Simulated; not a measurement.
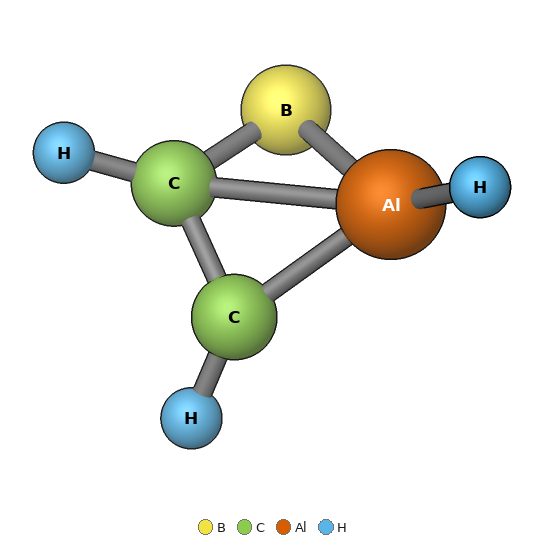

The picture shows a molecular structure as a ball-and-stick model. Every bond is drawn as one stick, whatever its order.

Charge −1, singlet. Computed geometry: PBE-D4/def2-SVPD optimisation. No frequency run is at hand to confirm it as a minimum.

**Give the formula.**

C2H3AlB(-), 7 atoms: 2 carbon, 3 hydrogen, 1 aluminium and 1 boron.

**How many atoms are distinct by symmetry?**

7: 1 B, 1 C, 1 C, 1 Al, 1 H, 1 H, 1 H.

**Which point group does it belong to?**

C1.

**How many bonds of each kind are drawn?**

2 C–H, 2 C–Al, 1 C–B, 1 C–C, 1 Al–B, 1 Al–H. Sticks follow a distance rule.

Run time: a run of the calculation behind this (7 atoms in its input) took 24 s on 2 threads of Arm Neoverse V2. The host was shared, and the program was a development build.
